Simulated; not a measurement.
## Single-point calculation, with input and output: YbGe₂Pd₂

The run: single-point calculation of YbGe₂Pd₂ (I4/mmm, 5 atoms in the cell). Method and program: DFT PBEsol, scalar-relativistic, plane waves, PAW, no spin polarisation.

The structure was built on a prototype by a generator; it need not be a known phase. Figures and captions count atoms from 1; the log counts them from 0 in places.

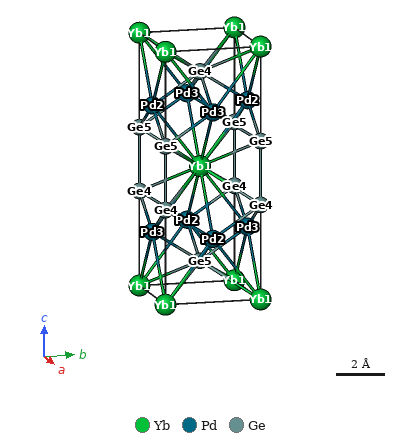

*The structure (ball-and-stick view of the cell 2 times as large as that of the calculation, set on its symmetry axes, seen slightly off an axis; atoms are numbered from 1 in the order of the input). An atom can appear more than once, as a periodic image.*

## Results in brief

```csv
quantity,value
outcome,converged
space group (tolerance 0.01 Å),I4/mmm (139)
electrons treated,88
free energy,−36000.4309 eV
Fermi energy,15.131 eV
gap on the k-point mesh,none (metallic)
pressure,−1.35 GPa
largest force (length of the vector),0.920 eV/Å
hardware,"8 threads of Arm Neoverse V1, 24 GiB of memory available, shared host"
wall time,1.8 s (CPU time 12 s)
peak memory,0.61 GiB
```

## Input
```yaml
crystal:
  lattice:
    - [-2.06837616, 2.06837616, 5.41668807]
    - [2.06837616, -2.06837616, 5.41668807]
    - [2.06837616, 2.06837616, -5.41668807]
  atoms:
    - { symbol: Yb, position: [0.0, 0.0, 0.0] }
    - { symbol: Pd, position: [0.75, 0.25, 0.5] }
    - { symbol: Pd, position: [0.25, 0.75, 0.5] }
    - { symbol: Ge, position: [0.374, 0.374, 0.0] }
    - { symbol: Ge, position: [0.626, 0.626, 0.0] }
basis:
  ecutwfc: 420
kpoints:
  mp_grid: { grid: [6, 6, 6] }
hamiltonian:
  xc: pbesol
scf:
  occupations: { method: gaussian, width: 0.1 }
output:
  forces: true
  stress: true
  eigenvalues: true
```

Launched with:
```bash
dft run input.yaml --threads 8 --pin off --max-ram 14336MiB --backend cpu --events-out ev --progress --plain --runs-dir out
```

## Log
```
basis.fft_grid_basis auto: the FFT boxes are laid along the combinations [[1, 0, 1], [0, 1, 1], [0, 0, 1]] of the cell's own vectors, 4.137, 4.137 and 6.156 Å long. The dense box has 30×30×45 points. Along the cell's own vectors, as sized, it would have 45×45×45, 2.25 times as many. Of the 16 symmetry operations that the crystal satisfies within crystal.symmetry.tolerance (time reversal apart; of a slab, those that keep its plane) the dense box along the cell's own vectors carries 16, and the one as laid loses 12 of those. basis.fft_grid_basis: typed keeps the cell's own vectors: state it where this run's energies or levels are differenced outside the engine with another run's, or held beside a run that keeps those vectors.
Engine: dft, aarch64-unknown-linux-gnu
Pseudopotentials: kind: paw
Pseudopotential: Yb, paw, valence charge 24, recommended cutoff 420 eV (normal), Yb.paw
Pseudopotential: Pd, paw, valence charge 18, recommended cutoff 420 eV (normal), Pd.paw
Pseudopotential: Ge, paw, valence charge 14, recommended cutoff 420 eV (normal), Ge.paw
Functional definition: PBEsol
  exchange = pbesol_x
  correlation = pbesol_c
Crystal: 5 atoms, lattice volume = 92.694 Å³
Basis set: ecut = 420 eV, 1799 PW (Γ), FFT grids on a1+a3, a2+a3, a3, exchange–correlation on 60×60×90 points (8 copies of the dense FFT grid, shifted against one another)
Bands: 53, of which v1, the nominal top of the filled ones, is band 44 counted from 1 (43 counted from 0)
Symmetry: 16 space group operations
Space group: I4/mmm (ITA 139), of the structure as read, at distance tolerance 4.5e-5 Å
k-points: 30 of 216
Non-local potential: Yb, projectors of the file, l = 0: 3, l = 1: 2, l = 2: 2, l = 3: 3
Non-local potential: Pd, projectors of the file, l = 0: 2, l = 1: 2, l = 2: 2, l = 3: 1
Non-local potential: Ge, projectors of the file, l = 0: 2, l = 1: 2, l = 2: 3, l = 3: 1
PAW form: soft (Blöchl's): semilocal exchange-correlation on the pseudo side does not see the compensation charge
PAW frozen core: Yb, regenerated for the run's functional, and the local potential with it (the file was generated under x = pbe(κ = 0.804, μ = 0.2195149727645171), c = pbe(β = 0.06672455060314922))
PAW frozen core: Pd, regenerated for the run's functional, and the local potential with it (the file was generated under x = pbe(κ = 0.804, μ = 0.2195149727645171), c = pbe(β = 0.06672455060314922))
PAW frozen core: Ge, regenerated for the run's functional, and the local potential with it (the file was generated under x = pbe(κ = 0.804, μ = 0.2195149727645171), c = pbe(β = 0.06672455060314922))
PAW one-centre angular grid: Yb, 590 points (default); XC on 64 Gauss nodes
PAW one-centre angular grid: Pd, 590 points (default); XC on 64 Gauss nodes
PAW one-centre angular grid: Ge, 590 points (default); XC on 64 Gauss nodes
Initial density: superposition of atomic densities (neutral atoms: chi_scale 0, normalization atom), corrected by the library's trained network
Initial wavefunctions: pseudopotential atomic-orbital guess
Functional: x = pbesol(κ = 0.804, μ = 0.12345679012345678), c = pbesol(β = 0.046)
SCF iter   1: F=—  HF=-36000.451164 eV  |F-HF|=—  |Δ(HF+E_count)|=         —  Δρ=1.27e-2  dr2=1.93e-1  ethr=1.77e-3  ⟨swp⟩=6.1  Hψ=6018  notcnv=0  defer=8
preconditioner: auto → Kerker (q_TF=auto, 2.705 Å⁻¹)  [metal: Δε(μ)=0.023 eV  Ē_g=14.588 eV  σ=0.100 eV  W_gap=0.13  n_scr=32 (ndim 8)  ℏωp=32.3 eV  f_vac=0.000  D(μ)=4.46/eV (n_scr^D=32)]
SCF iter   2: F=—  HF=-36000.433829 eV  |F-HF|=—  |Δ(HF+E_count)|=   1.73e-2  Δρ=4.37e-3  dr2=2.79e-2  ethr=2.19e-4  ⟨swp⟩=2.0  Hψ=2307  notcnv=0  defer=11
SCF iter   3: F=—  HF=-36000.431178 eV  |F-HF|=—  |Δ(HF+E_count)|=   2.65e-3  Δρ=8.62e-4  dr2=1.64e-3  ethr=3.17e-5  ⟨swp⟩=1.8  Hψ=1731  notcnv=0  defer=11
SCF iter   4: F=—  HF=-36000.430972 eV  |F-HF|=—  |Δ(HF+E_count)|=   2.06e-4  Δρ=3.79e-4  dr2=2.75e-4  ethr=1.86e-6  ⟨swp⟩=2.0  Hψ=2685  notcnv=0  defer=11
SCF iter   5: F=—  HF=-36000.430957 eV  |F-HF|=—  |Δ(HF+E_count)|=   1.49e-5  Δρ=1.45e-4  dr2=3.18e-5  ethr=3.13e-7  ⟨swp⟩=2.0  Hψ=2648  notcnv=0  defer=11
SCF iter   6: F=—  HF=-36000.430941 eV  |F-HF|=—  |Δ(HF+E_count)|=   1.56e-5  Δρ=6.10e-5  dr2=5.63e-6  ethr=3.61e-8  ⟨swp⟩=2.0  Hψ=2800  notcnv=0  defer=11
SCF iter   7: F=—  HF=-36000.430942 eV  |F-HF|=—  |Δ(HF+E_count)|=   5.89e-7  Δρ=3.86e-5  dr2=1.46e-6  ethr=6.39e-9  ⟨swp⟩=2.0  Hψ=2808  notcnv=0  defer=11
SCF iter   8: F=—  HF=-36000.430942 eV  |F-HF|=—  |Δ(HF+E_count)|=   2.33e-7  Δρ=1.86e-5  dr2=5.01e-7  ethr=1.66e-9  ⟨swp⟩=2.0  Hψ=2584  notcnv=0  defer=11
SCF iter   9: F=-36000.430942 eV  HF=-36000.430942 eV  |F-HF|=1.72e-8  |Δ(HF+E_count)|=   4.50e-8  Δρ=4.86e-6  dr2=1.92e-8  ethr=1.14e-10  ⟨swp⟩=9.3  Hψ=8333  notcnv=0
SCF 1 converged in 9 iterations: F = -36000.430942 eV  dr2 = 1.92e-8
  greatest PAW one-centre occupation: 0.999 electrons in one spin orbital (limit 2), on the Pd atom at site 2 (counted from 0), in its partial waves of l = 0
```

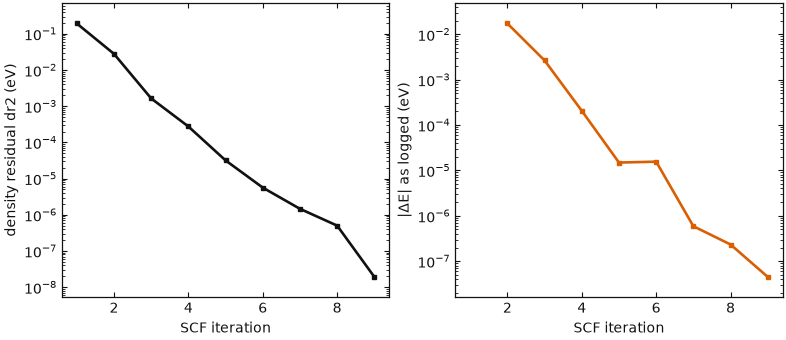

*Convergence of the self-consistent field: density residual dr2 and size of the energy change against the SCF iteration.*

The residual falls at every step.

```
SCF converged after 9 iterations
Free energy (F): -36000.430942 eV
Harris-Foulkes:  -36000.430942 eV  (|F-HF|=1.72e-8)
Internal energy: -36000.408406 eV  (E = F + TS)
E sigma→0 (E₀):  -36000.419674 eV
Entropy (-TS):   -0.022535 eV (-4.507 meV/atom)
Fermi energy:    15.131216 eV
--- Per-component energies (eV) ---
  E_band       = -482.902726
  E_kinetic    = 1610.321208
  E_local      = -14087.374296  (includes V_loc(G=0)·N_el)
  E_nonlocal   = 1828.511762
  E_hartree    = 6046.608425
  E_xc         = -651.000496
  E_vxc        = -759.444724  (∫ρ·V_xc dr)
  E_paw        = -18562.986922  (= ΣΔE_a)
  E_vpaw       = -1168.134729  (= ΣTr[D̂ρ^β])
  E_aug_tail   = 0.000937  (compensation charges beyond the density's cutoff)
  E_ewald      = -12188.059139
  E_core_change = 3.570115  (= ΣΔE_core)
  E_smearing   = -0.022535  (= −TS)
  E_closure    = 0.000000  (closes the sum)
  Σ components = -36000.430942   (vs F -36000.430942, Δ=0.00e0)
--- Forces (eV/Å), atoms counted from 1 ---
  atom   1  Yb     0.00000000     0.00000000    -0.00000000
  atom   2  Pd     0.00000000     0.00000000    -0.00000000
  atom   3  Pd    -0.00000000    -0.00000000     0.00000000
  atom   4  Ge     0.00000000     0.00000000     0.91961010
  atom   5  Ge    -0.00000000     0.00000000    -0.91961010
  max |Σ_I F_I| component: 3.33e-16 eV/Å
--- Stress (GPa, compression-positive) ---
        0.879938      -0.000000       0.000000
       -0.000000       0.879938      -0.000000
        0.000000      -0.000000      -5.819520
  P = ⅓ Tr σ = -1.3532 GPa (-13.532 kbar)
--- Band table (eV; the first three rows and the last of 30) ---
  k-point 0: bands = ["-69.8151", "-69.7989", "-36.3162", "-35.6331", "-35.6331", "-35.5783", "-35.5558", "-35.5272", "-35.5272", "-9.4258", "-9.4015", "-9.4015", "-9.3601", "-9.3601", "-9.3478", "-9.3475", "-9.3354", "-9.3325", "-9.3261", "-8.6351", "-8.6351", "-8.6123", "4.0233", "6.5410", "9.0773", "10.2247", "10.2247", "10.2774", "11.1025", "11.9463", "11.9463", "12.2739", "12.8759", "12.8836", "13.8216", "14.3941", "14.3941", "14.7037", "14.7037", "14.7624", "14.7843", "14.8117", "14.8198", "14.8198", "15.7366", "17.3617", "17.3617", "17.4212", "19.2977", "20.2202", "20.3061", "20.5055", "21.3293"]
  k-point 1: bands = ["-69.8131", "-69.8009", "-36.3157", "-35.6363", "-35.6043", "-35.5754", "-35.5586", "-35.5570", "-35.5247", "-9.4256", "-9.4033", "-9.3992", "-9.3618", "-9.3611", "-9.3473", "-9.3462", "-9.3403", "-9.3308", "-9.3265", "-8.6509", "-8.6477", "-8.6097", "4.4209", "6.6112", "9.4801", "9.8283", "10.5015", "10.6166", "10.9040", "11.5982", "12.1503", "12.3792", "12.5540", "12.5570", "12.7438", "14.0475", "14.7067", "14.7173", "14.7283", "14.7935", "14.7988", "14.8220", "14.8264", "14.8478", "14.9915", "15.6498", "18.3495", "18.7114", "19.4840", "20.1061", "21.0020", "21.0078", "21.3678"]
  k-point 2: bands = ["-69.8090", "-69.8049", "-36.3146", "-35.6427", "-35.6162", "-35.5695", "-35.5639", "-35.5463", "-35.5197", "-9.4250", "-9.4070", "-9.4046", "-9.3653", "-9.3618", "-9.3463", "-9.3430", "-9.3398", "-9.3355", "-9.3250", "-8.6780", "-8.6735", "-8.5997", "5.1886", "6.7554", "9.3233", "10.2382", "10.4746", "10.9873", "11.1268", "11.4012", "11.6234", "12.0895", "12.1445", "12.4238", "12.6869", "13.4319", "13.9981", "14.7539", "14.7539", "14.7589", "14.7731", "14.7930", "14.8052", "14.8202", "14.8339", "15.1319", "18.2982", "18.3279", "19.2104", "20.3179", "20.3677", "20.6008", "21.1486"]
  k-point 29: bands = ["-69.8151", "-69.7989", "-36.3167", "-35.6331", "-35.6331", "-35.5777", "-35.5558", "-35.5272", "-35.5272", "-9.4262", "-9.4019", "-9.4019", "-9.3597", "-9.3597", "-9.3526", "-9.3428", "-9.3308", "-9.3306", "-9.3304", "-8.6347", "-8.6347", "-8.6193", "5.0121", "5.1565", "9.1291", "10.2483", "10.2483", "10.2833", "10.7171", "11.8052", "11.8052", "11.9911", "12.8760", "13.8216", "14.1737", "14.1737", "14.7373", "14.7684", "14.7684", "14.7688", "14.7875", "14.9861", "14.9861", "15.2868", "16.5058", "17.1255", "17.9900", "18.5160", "18.5160", "19.1562", "20.2645", "20.9257", "20.9257"]
```

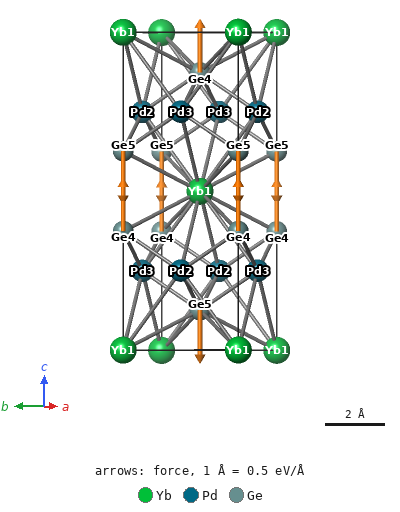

*Forces on the atoms as orange arrows (ball-and-stick view of the cell 2 times as large as that of the calculation, set on its symmetry axes, seen at an oblique angle; atoms are numbered from 1 in the order of the input).*

The largest act on Ge4, Ge5 (0.92 eV/Å). The geometry is not a stationary point of this energy.

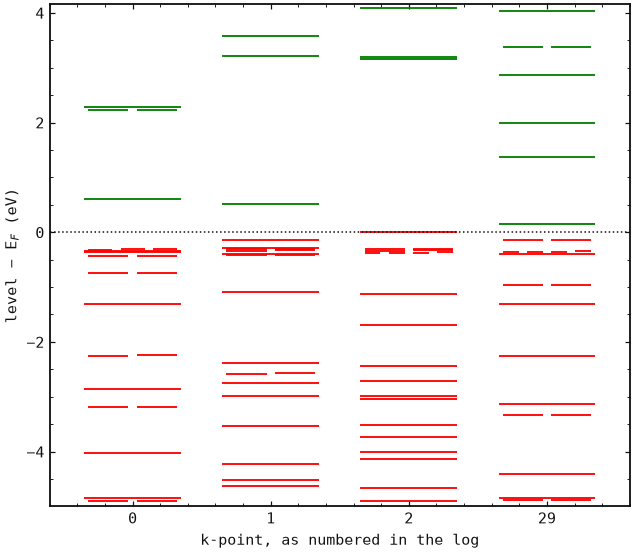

*Kohn–Sham levels near the Fermi level (dotted) at the few k-points that the log prints; levels within 0.02 eV of each other stand side by side.*

The system is metallic on the full mesh.
